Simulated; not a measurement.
**Li-W mixtures: scan of ordered alloys across composition in Python**

Wanted for Li-W mixtures: a scan of ordered alloys across composition.

Computed with the Python package of the program. Level of theory: DFT PBE, plane waves, PAW.

**1. Starting point**

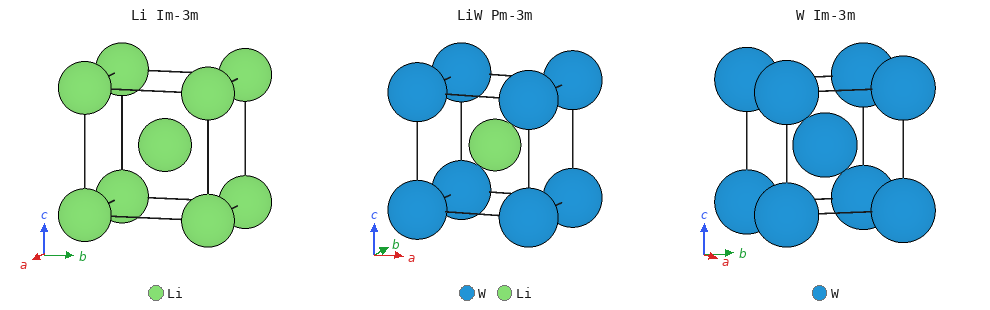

The starting structures, one conventional cell each, each at its own scale.

No structure file is read: the coordinates are typed or built in the script.

**2. The script**

li.py

```python
'''Ordered Li-W cells across composition, after relaxing atoms and volume at fixed cell shape.'''

from collections import Counter
from dataclasses import dataclass
import csv
import warnings

import dft as az
import numpy as np


@dataclass
class Settings:
    ecut: int = 500
    kspacing: float = 0.15
    occupations: str = 'gaussian'
    sigma: float = 0.05


cfg = Settings()


def bcc(A, a):
    return (
        az.Lattice.bcc(a)
        .space_group(229)
        .atom(A, (0, 0, 0))
        .primitive()
    )

A_FIRST, A_LAST = 3.51, 3.16


def solve(name, crystal):
    calc = (
        crystal.calculation()
        .functional(az.Functional.PBE)
        .basis(cfg.ecut)
        .kpoints(spacing=cfg.kspacing)
        .occupations(cfg.occupations, width=cfg.sigma)
        .band_table()
    )
    calc = calc.relax(force_tolerance=0.02, fix_cell=['shape'])
    return calc.run()


def volume_per_atom(outcome):
    return abs(np.linalg.det(outcome.lattice.cell_ang)) / len(outcome.lattice.sites)


def counts(outcome):
    return Counter(site.symbol for site in outcome.lattice.sites)

warnings.simplefilter('ignore', az.DeckWarning)

# swap the mixed sites of the conventional cell one by one
phases = {}
for k in range(2 + 1):
    a = A_FIRST + (A_LAST - A_FIRST) * k / 2
    cell = bcc('Li', a).conventional().resolved()
    sites = [site.position for site in cell.sites if site.symbol == 'Li']
    for position in sites[:k]:
        cell = cell.substitution('W', at=position, replaces='Li')
    phases[f'Li{2 - k}W{k}'] = cell.resolved()

done = {name: solve(name, crystal) for name, crystal in phases.items()}

# mixing quantities against the straight line between the end members, both on this lattice
x = {name: counts(o)['W'] / (counts(o)['Li'] + counts(o)['W']) for name, o in done.items()}
first, last = min(x, key=x.get), max(x, key=x.get)
energy = {name: o.report['energy_sigma0_ev'] / len(o.lattice.sites) for name, o in done.items()}
volume = {name: volume_per_atom(o) for name, o in done.items()}
rows = []
for name in sorted(done, key=x.get):
    line = lambda table: (1 - x[name]) * table[first] + x[name] * table[last]
    rows.append((name, x[name], 1000 * (energy[name] - line(energy)), volume[name], 100 * (volume[name] / line(volume) - 1)))
with open('alloy.csv', 'w', newline='') as handle:
    writer = csv.writer(handle)
    writer.writerow(['cell', 'x(W)', 'E_mix (meV/atom)', 'V (A^3/atom)', 'excess V (%)'])
    writer.writerows([round(v, 4) if isinstance(v, float) else v for v in row] for row in rows)
print(open('alloy.csv').read())
```

**3. The calls as engine input**

The package turns the script's settings into the engine's input (first run):

```yaml
crystal:
  lattice:
    - [3.51, 0.0, 0.0]
    - [2.1492551325036047e-16, 3.51, 0.0]
    - [2.1492551325036047e-16, 2.1492551325036047e-16, 3.51]
  atoms:
    - { symbol: Li, position: [0.0, 0.0, 0.0] }
    - { symbol: Li, position: [0.5, 0.5, 0.5] }
basis:
  ecutwfc: 500.0
kpoints:
  mp_grid:
    kspacing: 0.15
hamiltonian:
  xc: pbe
scf:
  occupations:
    method: gaussian
    width: 0.05
relax:
  f_tol: 0.02
  cell:
    fix: [shape]
output:
  eigenvalues: true
```

**4. The run**

On the command line:

```
python li.py
```

The program printed:

```text
cell,x(W),E_mix (meV/atom),V (A^3/atom),excess V (%)
Li2W0,0.0,0.0,20.2366,0.0
Li1W1,0.5,1029.8958,13.2912,-26.9355
Li0W2,1.0,0.0,16.1456,0.0
```

It took 54 s on 1 thread of Arm Neoverse V1, shared host; peak memory 0.47 GiB.

**5. What changed from run to run**

The engine's inputs for the other runs:

Run 2, against run 1:

```diff
@@ -3,3 +3,3 @@
-    - [3.51, 0.0, 0.0]
-    - [2.1492551325036047e-16, 3.51, 0.0]
-    - [2.1492551325036047e-16, 2.1492551325036047e-16, 3.51]
+    - [3.335, 0.0, 0.0]
+    - [2.0420985375782116e-16, 3.335, 0.0]
+    - [2.0420985375782116e-16, 2.0420985375782116e-16, 3.335]
@@ -7 +7 @@
-    - { symbol: Li, position: [0.0, 0.0, 0.0] }
+    - { symbol: W, position: [0.0, 0.0, 0.0] }
```

Run 3, against run 1:

```diff
@@ -3,3 +3,3 @@
-    - [3.51, 0.0, 0.0]
-    - [2.1492551325036047e-16, 3.51, 0.0]
-    - [2.1492551325036047e-16, 2.1492551325036047e-16, 3.51]
+    - [3.16, 0.0, 0.0]
+    - [1.9349419426528182e-16, 3.16, 0.0]
+    - [1.9349419426528182e-16, 1.9349419426528182e-16, 3.16]
@@ -7,2 +7,2 @@
-    - { symbol: Li, position: [0.0, 0.0, 0.0] }
-    - { symbol: Li, position: [0.5, 0.5, 0.5] }
+    - { symbol: W, position: [0.0, 0.0, 0.0] }
+    - { symbol: W, position: [0.5, 0.5, 0.5] }
```

**6. What each run gave**

From the records of these 3 runs:

```csv
run,system,space group at the end,energy (eV/atom),from the elements (meV/atom),final volume (Å³/atom),pressure (GPa),SCF cycles in all,CPU time (s)
1,Li (2 atoms),Im-3m,-204.6853,0.0,20.24,0.04,15,8.1
2,LiW (2 atoms),Pm-3m,-5293.7242,1029.9,13.29,0.01,31,20
3,W (2 atoms),Im-3m,-10384.8230,0.0,16.15,-0.02,33,24
```

Energies are extrapolated to zero smearing width, as in the script. Totals carry meaning only in balanced differences at one level of theory.

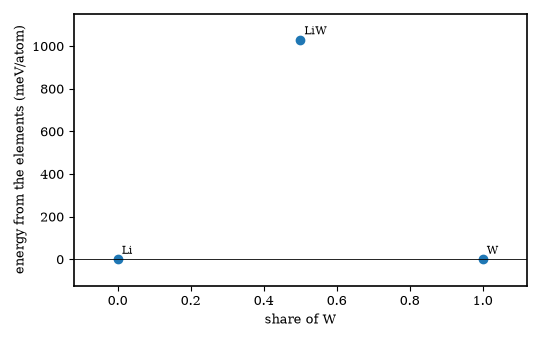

Energy from the elements against composition.

**7. How the relaxation of run 2 went**

The steps of the relaxation:

| step | energy from step 1 (eV/cell) | largest force component (eV/Å) | pressure (GPa) | volume (Å³) |
| --- | --- | --- | --- | --- |
| 1 | 0.0000 | 0.0000 | -22.38 | 37.09 |
| 2 | -0.6547 | 0.0000 | -17.12 | 31.93 |
| 3 | -0.9832 | 0.0000 | -3.31 | 27.27 |
| 4 | -0.9895 | 0.0000 | 1.28 | 26.35 |
| 5 | -0.9905 | 0.0000 | 0.01 | 26.58 |
| 6 | -0.9902 | 0.0000 | 0.01 | 26.58 |

Step 1 is the start. Step 6 repeats the geometry before it on a plane-wave basis chosen anew for that cell, so its energy need not be comparable with the rows above.

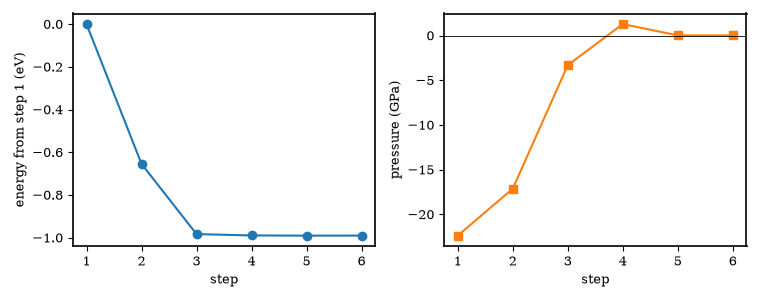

Energy and pressure along the relaxation.

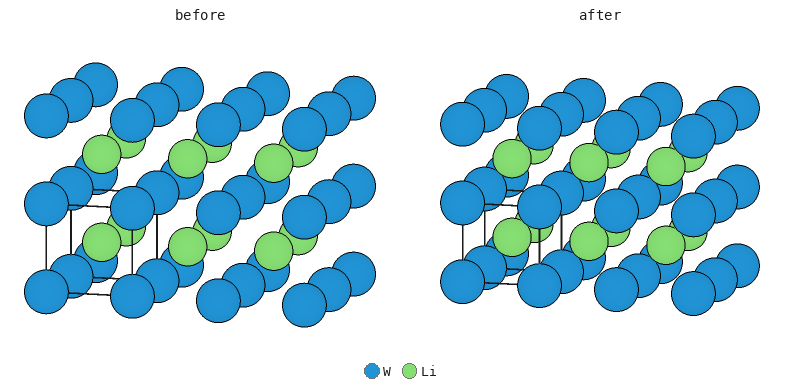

Before and after, at one scale.

|  | before | after | change |
| --- | --- | --- | --- |
| a (Å) | 3.335 | 2.984 | -10.5 % |
| b (Å) | 3.335 | 2.984 | -10.5 % |
| c (Å) | 3.335 | 2.984 | -10.5 % |
| volume (Å³/atom) | 18.55 | 13.29 | -28.3 % |
| shortest distance (Å) | 2.888 | 2.585 | -10.5 % |
| space group (0.01 Å) | Pm-3m | Pm-3m | same |

Forces and stress were held to the start's 48 operations: a distortion of lower symmetry was not tested.

**8. The relaxation of run 3, step by step**

The steps of the relaxation:

```csv
step,E - E(step 1) (eV/cell),largest force component (eV/Å),pressure (GPa),volume (Å³)
1,0.0000,0.0000,7.31,31.55
2,0.1069,0.0000,-17.23,34.45
3,-0.0162,0.0000,-0.71,32.37
4,-0.0164,0.0000,-0.02,32.29
5,-0.0165,0.0000,-0.02,32.29
```

Step 1 is the start. Step 5 repeats the geometry before it on a plane-wave basis chosen anew for that cell, so its energy need not be comparable with the rows above. Step 2 was tried and not accepted.

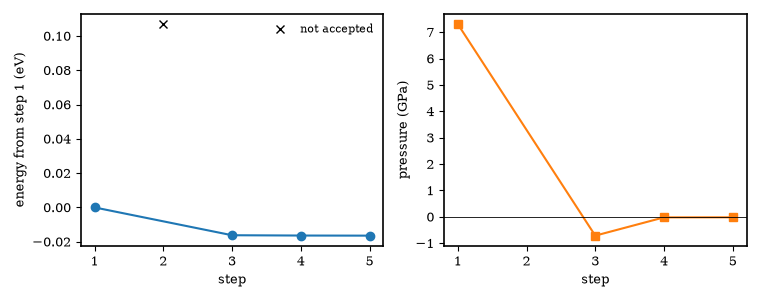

Energy and pressure along the relaxation.

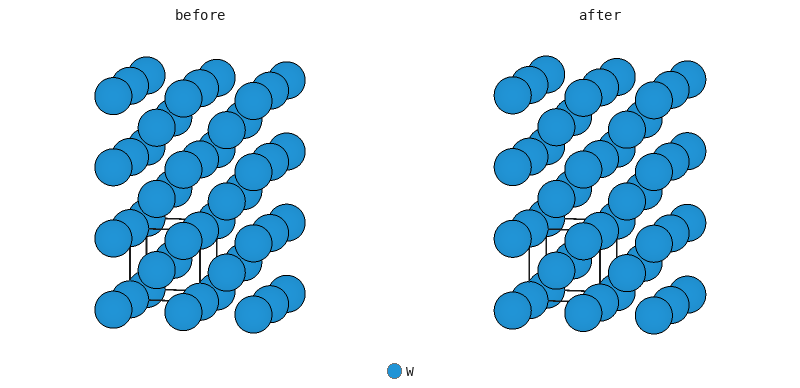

The structure before (left) and after (right) the relaxation, drawn at the same scale. The change is too small to see at this scale.

|  | before | after | change |
| --- | --- | --- | --- |
| a (Å) | 3.160 | 3.184 | +0.8 % |
| b (Å) | 3.160 | 3.184 | +0.8 % |
| c (Å) | 3.160 | 3.184 | +0.8 % |
| volume (Å³/atom) | 15.78 | 16.15 | +2.3 % |
| shortest distance (Å) | 2.737 | 2.758 | +0.8 % |
| space group (0.01 Å) | Im-3m | Im-3m | same |

The run keeps the 96 symmetry operations of the start, so it could not have lowered the symmetry.

**9. Outcome**

```
                               quantity          value
                          runs compared              3
energy of LiW (run 2) from the elements  1030 meV/atom
```

What this shows: Mixing energies: +1030 meV an atom at x(W) = 0.50 (volume -26.9 % off the straight line). All are positive, so the end members on this lattice are favoured over these cells. In run 2, over 4 moves the cell shrank by 28.3 % in volume, and the space group stayed Pm-3m. In run 3, the volume grew by 2.3 % over 2 moves, and the space group stayed Im-3m. Notes:
- Atoms and volume are relaxed with the cell's shape held, which in cells of lower than cubic symmetry can hide stresses and shift volumes.
- Spin-orbit coupling, which matters for elements this heavy, is left out.
- These are small ordered cells, with both end members on the same lattice, which need not be their own; they aren't random solutions. Differences under about 40 meV an atom lie within the error of mesh and functional.
- The cells are prototypes set up for this calculation and needn't exist.
